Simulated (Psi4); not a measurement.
## Run report: P2SOF2, interaction calculation (part 1 of 2)

P2SOF2, computed with B2PLYP/def2-SVP, RKS (Psi4 1.11).

The geometry comes from this level: GFN2-xTB.

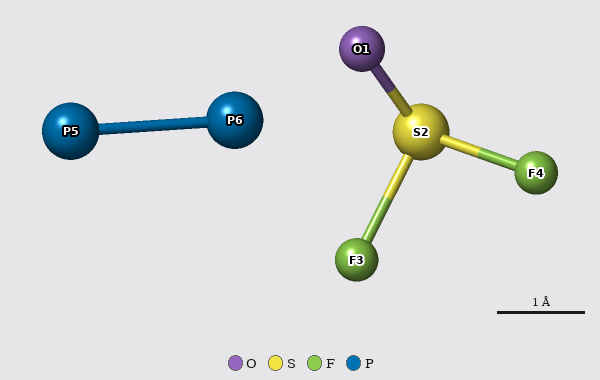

Figure 1. The input geometry (ball-and-stick view, seen at a tilt; atoms are numbered from 1 in the order of the input). Bond lengths as drawn: F–S 1.67 to 1.68 Å, O–S 1.41 Å and P–P 1.92 Å.

**The input (calc.dat)**
```
memory 1.6 GB

molecule mol {
  0 1
  O      1.501200    -0.078040     0.231840
  S      0.348360    -0.769530     0.669620
  F     -0.751480     0.389950     1.181350
  F      0.645840    -1.220390     2.252400
  --
  0 1
  P     -0.946970     1.686920    -2.611870
  P     -0.796960    -0.008910    -1.723330
  units angstrom
  symmetry c1
  no_reorient
  no_com
}

set {
  basis              def2-SVP
  reference          rks
  freeze_core        true
  damping_percentage 40
  maxiter            100
}

energy_value = energy('b2plyp', bsse_type='cp')
```

Launch command:
```bash
psi4 -i calc.dat -o calc.out -n 1
```

**Output**
```
Psi4 1.11 release

  //>>>>>>>>>>>>>>>>>>>>>>>>>>>>>>>>>>>//
  //   ManyBody Setup: N-Body Levels 2 //
  //<<<<<<<<<<<<<<<<<<<<<<<<<<<<<<<<<<<//

    Model chemistry "(auto)" (§A):          3
        Number of 1-body computations:      2 (nocp: 0, cp: 2, vmfc_compute: 0)
        Number of 2-body computations:      1 (nocp: 0, cp: 1, vmfc_compute: 0)

    -----------------------------------------------------------------------
                               Psi4 1.11 release

    h
    h
    h

    -----------------------------------------------------------------------

    Memory:     1.5 GiB
    Threads:    1
                ecpint, einsums, f̶o̶r̶t̶e̶, gauxc, gcp, g̶d̶m̶a̶, geometric, g̶p̶u̶_̶d̶f̶c̶c̶,
                i̶n̶t̶e̶g̶r̶a̶t̶o̶r̶x̶x̶, i̶p̶i̶, libefp, m̶d̶i̶, m̶p̶2̶d̶, m̶r̶c̶c̶, ooo,
                o̶p̶e̶n̶f̶e̶r̶m̶i̶o̶n̶p̶s̶i̶4̶, pcmsolver, p̶s̶i̶4̶f̶o̶c̶k̶c̶i̶, p̶s̶i̶x̶a̶s̶,
                p̶y̶e̶i̶n̶s̶u̶m̶s̶, r̶e̶s̶p̶, s̶i̶m̶i̶n̶t̶, s̶n̶s̶m̶p̶2̶,
                v̶2̶r̶d̶m̶_̶c̶a̶s̶s̶c̶f̶

   => Loading Basis Set <=

    Name: DEF2-SVP
    Role: ORBITAL
    Keyword: BASIS

         ---------------------------------------------------------
                                   SCF
                              RKS Reference
                        1 Threads,   1525 MiB Core
         ---------------------------------------------------------

  ==> Geometry <==

    Molecular point group: c1
    Full point group: C1

    Geometry (in Bohr), charge = 0, multiplicity = 1:

       Center              X                  Y                   Z               Mass
    ------------   -----------------  -----------------  -----------------  -----------------
      Gh(O)           2.836856859537    -0.147474226831     0.438114104926    15.994914619570
      Gh(S)           0.658304993064    -1.454200945324     1.265398408129    31.972071174400
      Gh(F)          -1.420091388759     0.736898702622     2.232427958310    18.998403162730
      Gh(F)           1.220460720866    -2.306202866247     4.256419124981    18.998403162730
         P           -1.789513949025     3.187816795557    -4.935718975300    30.973761998420
         P           -1.506036132945    -0.016837459778    -3.256621723785    30.973761998420

  Running in c1 symmetry.

  Rotational constants: A =      0.18140  B =      0.02677  C =      0.02598 [cm^-1]
  Rotational constants: A =   5438.23663  B =    802.63168  C =    778.76002 [MHz]
  Nuclear repulsion =   62.000797929504834

  Charge       = 0
  Multiplicity = 1
  Electrons    = 30
  Nalpha       = 15
  Nbeta        = 15

  ==> Algorithm <==

  SCF Algorithm Type is DF.
  DIIS enabled.
  MOM disabled.
  Fractional occupation disabled.
  Guess Type is SAD.
  Energy threshold   = 1.00e-06
  Density threshold  = 1.00e-06
  Integral threshold = 1.00e-12

  ==> Primary Basis <==

  Basis Set: DEF2-SVP
    Blend: DEF2-SVP
    Number of shells: 42
    Number of basis functions: 96
    Number of Cartesian functions: 102
    Spherical Harmonics?: true
    Max angular momentum: 2

  ==> DFT Potential <==

   => LibXC <=

    Version 7.1.2

   => Composite Functional: B2PLYP <=

    B2PLYP Double Hybrid Exchange-Correlation Functional

    Deriv               =              1
    GGA                 =           TRUE
    Meta                =          FALSE

    Exchange Hybrid     =           TRUE
    MP2 Hybrid          =           TRUE

   => Exchange Functionals <=

    0.4700     XC_GGA_X_B88

   => Exact (HF) Exchange <=

    0.5300               HF

   => Correlation Functionals <=

    0.7300     XC_GGA_C_LYP

   => MP2 Correlation <=

    0.2700       MP2

   => LibXC Density Thresholds  <==

    XC_GGA_C_LYP:  1.00E-14
    XC_GGA_X_B88:  1.00E-15

   => Molecular Quadrature <=

    Radial Scheme          =       TREUTLER
    Pruning Scheme         =           NONE
    Nuclear Scheme         =       TREUTLER

    Blocking Scheme        =         OCTREE
    BS radius alpha        =              1
    Pruning alpha          =              1
    Radial Points          =             75
    Spherical Points       =            302
    Total Points           =         127140
    Total Blocks           =           1031
    Max Points             =            256
    Max Functions          =             88
    Weights Tolerance      =       1.00E-15

   => Loading Basis Set <=

    Name: (DEF2-SVP AUX)
    Role: JKFIT
    Keyword: DF_BASIS_SCF

  ==> Integral Setup <==

  DFHelper Memory: AOs need 0.043 GiB; user supplied 0.875 GiB.
  SCF_SUBTYPE=INCORE selected. In-core MEM_DF algorithm will be used.
  Using in-core AOs.

  ==> MemDFJK: Density-Fitted J/K Matrices <==

    J tasked:                   Yes
    K tasked:                   Yes
    wK tasked:                   No
    Memory [MiB]:               896
    Algorithm:                 Core
    Schwarz Cutoff:           1E-12
    Mask sparsity (%):       8.6372
    Fitting Condition:        1E-10

   => Auxiliary Basis Set <=

  Basis Set: (DEF2-SVP AUX)
    Blend: DEF2-UNIVERSAL-JKFIT
    Number of shells: 189
    Number of basis functions: 615
    Number of Cartesian functions: 744
    Spherical Harmonics?: true
    Max angular momentum: 4

  Cached 100.0% of DFT collocation blocks in 0.242 [GiB].

  Minimum eigenvalue in the overlap matrix is 1.0946336320E-02.
  Reciprocal condition number of the overlap matrix is 3.1335269088E-03.
    Using symmetric orthogonalization.

  ==> Pre-Iterations <==

  SCF Guess: Superposition of Atomic Densities via on-the-fly atomic UHF (no occupation information).

   -------------------------
    Irrep   Nso     Nmo
   -------------------------
     A         96      96
   -------------------------
    Total      96      96
   -------------------------

  ==> Iterations <==

                           Total Energy        Delta E     RMS |[F,P]|

   @DF-RKS iter SAD:  -681.67275201071823   -6.81673e+02   0.00000e+00
   @DF-RKS iter   1:  -682.12611416964376   -4.53362e-01   1.50244e-03 ADIIS/DIIS
   @DF-RKS iter   2:  -682.13626994273000   -1.01558e-02   6.43633e-04 ADIIS/DIIS/DAMP=40%
   @DF-RKS iter   3:  -681.97592967952119    1.60340e-01   1.41568e-04 ADIIS/DIIS/DAMP=40%
   @DF-RKS iter   4:  -682.10368854241347   -1.27759e-01   1.42233e-04 ADIIS/DIIS/DAMP=40%
   @DF-RKS iter   5:  -682.10784609045641   -4.15755e-03   6.52760e-05 DIIS/DAMP=40%
   @DF-RKS iter   6:  -682.12461504767566   -1.67690e-02   3.74456e-05 DIIS/DAMP=40%
   @DF-RKS iter   7:  -682.12991813869962   -5.30309e-03   2.00433e-05 DIIS/DAMP=40%
   @DF-RKS iter   8:  -682.13461002270947   -4.69188e-03   1.20154e-05 DIIS/DAMP=40%
   @DF-RKS iter   9:  -682.13622385882752   -1.61384e-03   6.19512e-06 DIIS/DAMP=40%
   @DF-RKS iter  10:  -682.13706580493169   -8.41946e-04   2.31183e-06 DIIS/DAMP=40%
   @DF-RKS iter  11:  -682.13823681324811   -1.17101e-03   1.48556e-06 DIIS/DAMP=40%
   @DF-RKS iter  12:  -682.13841652127326   -1.79708e-04   4.15130e-07 DIIS/DAMP=40%
   @DF-RKS iter  13:  -682.13872347607423   -3.06955e-04   2.70665e-07 DIIS/DAMP=40%
   @DF-RKS iter  14:  -682.13879635045066   -7.28744e-05   1.48715e-07 DIIS/DAMP=40%
   @DF-RKS iter  15:  -682.13882678273274   -3.04323e-05   6.13734e-08 DIIS/DAMP=40%
   @DF-RKS iter  16:  -682.13885305187648   -2.62691e-05   4.78294e-08 DIIS/DAMP=40%
   @DF-RKS iter  17:  -682.13886010454564   -7.05267e-06   3.92026e-08 DIIS/DAMP=40%
   @DF-RKS iter  18:  -682.13886159628862   -1.49174e-06   3.53249e-08 DIIS/DAMP=40%
   @DF-RKS iter  19:  -682.13886529853778   -3.70225e-06   2.56546e-08 DIIS/DAMP=40%
   @DF-RKS iter  20:  -682.13886564713903   -3.48601e-07   1.46066e-08 DIIS/DAMP=40%
  Energy and wave function converged.

  ==> Post-Iterations <==

   Electrons on quadrature grid:
      Ntotal   =   30.0000094002 ; deviation = 9.400e-06

    Orbital Energies [Eh]
    ---------------------

    Doubly Occupied:

       1A    -78.274756     2A    -78.273413     3A     -6.963604
       4A     -6.962974     5A     -5.016694     6A     -5.016675
       7A     -5.016160     8A     -5.016148     9A     -5.015321
      10A     -5.013361    11A     -0.768356    12A     -0.522621
      13A     -0.339644    14A     -0.316731    15A     -0.316535

    Virtual:

      16A     -0.046469    17A     -0.045353    18A      0.128284
      19A      0.166059    20A      0.249397    21A      0.301442
      22A      0.333160    23A      0.354328    24A      0.388394
      25A      0.458292    26A      0.482960    27A      0.531879
      28A      0.558684    29A      0.566079    30A      0.578879
      31A      0.605436    32A      0.619527    33A      0.635776
      34A      0.644992    35A      0.665351    36A      0.697283
      37A      0.698535    38A      0.725481    39A      0.760742
      40A      0.812064    41A      0.840549    42A      0.858667
      43A      0.911906    44A      0.931200    45A      0.952499
      46A      0.958010    47A      0.964761    48A      1.009974
      49A      1.035908    50A      1.085740    51A      1.212936
      52A      1.320799    53A      1.330400    54A      1.947541
      55A      1.989667    56A      2.015478    57A      2.062418
      58A      2.101359    59A      2.144185    60A      2.276295
      61A      2.366293    62A      2.470058    63A      2.909425
      64A      3.050602    65A      4.180361    66A      4.189058
      67A      4.454606    68A      4.461091    69A      4.863014
      70A      4.867925    71A      4.871835    72A      4.896240
      73A      4.899112    74A      4.913631    75A      4.974259
      76A      5.024653    77A      5.033040    78A      5.173923
      79A      5.334746    80A      5.382769    81A      5.402409
      82A      5.823236    83A      6.838683    84A      6.857736
      85A      6.908507    86A      6.969469    87A      7.041185
      88A      7.217387    89A      7.251288    90A     20.748440
      91A     20.874733    92A     21.131030    93A     34.507733
      94A     44.012171    95A     44.236597    96A    137.527618

    Final Occupation by Irrep:
              A
    DOCC [    15 ]
    NA   [    15 ]
    NB   [    15 ]

  @DF-RKS Final Energy:  -682.13886564713903

   => Energetics <=

    Nuclear Repulsion Energy =             62.0007979295048344
    One-Electron Energy =               -1066.8102204782924218
    Two-Electron Energy =                 344.7991287807943763
    DFT Exchange-Correlation Energy =     -22.1285718791459018
    Empirical Dispersion Energy =           0.0000000000000000
    VV10 Nonlocal Energy =                  0.0000000000000000
    Total Energy =                       -682.1388656471390277

Computation Completed

Properties will be evaluated at   0.000000,   0.000000,   0.000000 [a0]

Properties computed using the SCF density matrix

 Multipole Moments:

 ------------------------------------------------------------------------------------
     Multipole            Electronic (a.u.)      Nuclear  (a.u.)        Total (a.u.)
 ------------------------------------------------------------------------------------

 L = 1.  Multiply by 2.5417464519 to convert [e a0] to [Debye]
 Dipole X            :         49.4287734          -49.4332512           -0.0044778
 Dipole Y            :        -47.5618707           47.5646900            0.0028194
 Dipole Z            :        122.8767207         -122.8851105           -0.0083898
 Magnitude           :                                                    0.0099191

 ------------------------------------------------------------------------------------

	total time  =          7 seconds =       0.12 minutes

   => Loading Basis Set <=

    Name: (DEF2-SVP AUX)
    Role: RIFIT
    Keyword: DF_BASIS_MP2

	 --------------------------------------------------------
	                          DF-MP2
	      2nd-Order Density-Fitted Moller-Plesset Theory
	              RMP2 Wavefunction,   1 Threads

	 --------------------------------------------------------

   => Auxiliary Basis Set <=

  Basis Set: (DEF2-SVP AUX)
    Blend: DEF2-SVP-RI
    Number of shells: 108
    Number of basis functions: 330
    Number of Cartesian functions: 384
    Spherical Harmonics?: true
    Max angular momentum: 3

	 --------------------------------------------------------
	                 NBF =    96, NAUX =   330
	 --------------------------------------------------------
	   CLASS    FOCC     OCC    AOCC    AVIR     VIR    FVIR
	   PAIRS      10      15       5      81      81       0
	 --------------------------------------------------------

	-----------------------------------------------------------
	 ==================> DF-MP2 Energies <====================
	-----------------------------------------------------------
	 Reference Energy          =    -682.1388656471390277 [Eh]
	 Singles Energy            =      -0.0000000000000000 [Eh]
	 Same-Spin Energy          =      -0.0783704943037166 [Eh]
	 Opposite-Spin Energy      =      -0.2246681142574296 [Eh]
	 Correlation Energy        =      -0.3030386085611462 [Eh]
	 Total Energy              =    -682.4419042557001376 [Eh]
	-----------------------------------------------------------
	 ================> DF-SCS-MP2 Energies <==================
	-----------------------------------------------------------
	 SCS Same-Spin Scale       =       0.3333333333333333 [-]
	 SCS Opposite-Spin Scale   =       1.2000000000000000 [-]
	 SCS Same-Spin Energy      =      -0.0261234981012389 [Eh]
	 SCS Opposite-Spin Energy  =      -0.2696017371089156 [Eh]
	 SCS Correlation Energy    =      -0.2957252352101544 [Eh]
	 SCS Total Energy          =    -682.4345908823491982 [Eh]
	-----------------------------------------------------------

    B2PLYP Energy Summary
    ---------------------
    DFT Reference Energy                  =  -682.1388656471390277
    Scaled MP2 Correlation                =    -0.0818204243115095
    @Final double-hybrid DFT total energy =  -682.2206860714505865

	total time  =          0 seconds =       0.00 minutes

    Psi4 run time: 0:00:07.50

    -----------------------------------------------------------------------
                               Psi4 1.11 release

    h
    h
    h

    -----------------------------------------------------------------------
```

Cost: the Psi4 run behind this (6 atoms in its input) took 27 s on one thread of AMD EPYC 7B13 (Zen 3). The host was shared with other jobs, which can slow a run.
